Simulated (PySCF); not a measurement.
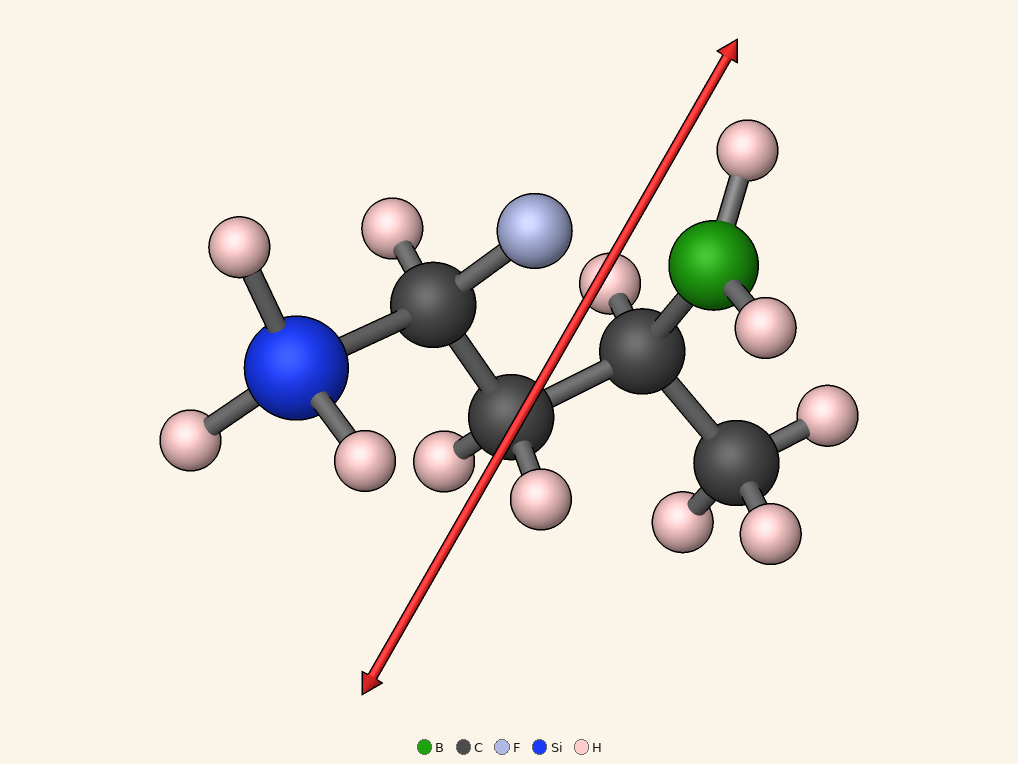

The double arrow shows the direction of the transition dipole to excited singlet state 6 (its length means nothing). The computed structure is the end point of a GFN2-xTB optimisation. No frequency run is at hand to confirm it as a minimum. Level of theory: TDDFT B3LYP/def2-SVPD, vertical, gas phase, core orbitals frozen in the response (PySCF 2.14.0).

**Give its energy, strength and character.**

7.69 eV (161 nm), oscillator strength 0.021, of mixed character, with the largest part HOMO → LUMO+3 (weight 0.41); transition dipole 0.85 D.

The geometry is semi-empirical. Around B, Si such bond lengths and angles can be off by a tenth of an ångström or more and by several degrees, and values that hang on the shape move with them.

Cost: the TDDFT B3LYP/def2-SVPD run behind this (19 atoms in its input) took 49 s (wall time) on one thread of Arm Neoverse V2, with a peak memory of 1 GiB. The host was shared, so the time is rough.
